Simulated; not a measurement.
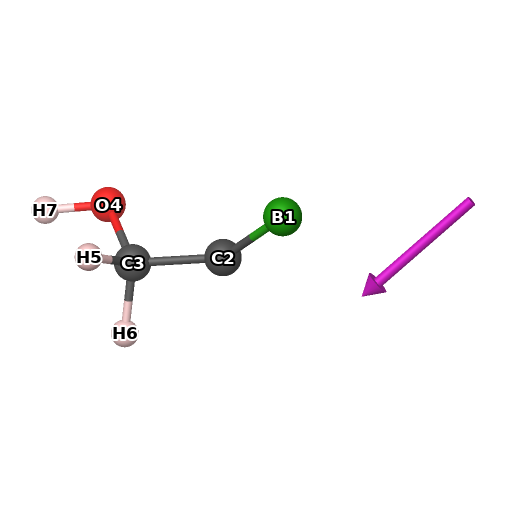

The arrow beside the molecule shows the direction of the dipole moment, from the negative to the positive end (its length means nothing). Computed geometry: PBE0-D4/def2-TZVP optimisation. No frequency run is at hand to confirm it as a minimum. Level of theory: RKS PBE0-D4/def2-TZVP.

> Estimate the dipole moment.

3.05 D; it points from the side of B1 to the side of H6 (the outermost atoms at the two ends).

Cost: a run of the PBE0-D4/def2-TZVP relaxation behind this (7 atoms in its input) took 38 s (wall time) on 2 threads of Arm Neoverse V1. The host was shared, so the time is rough. The program was a development build.
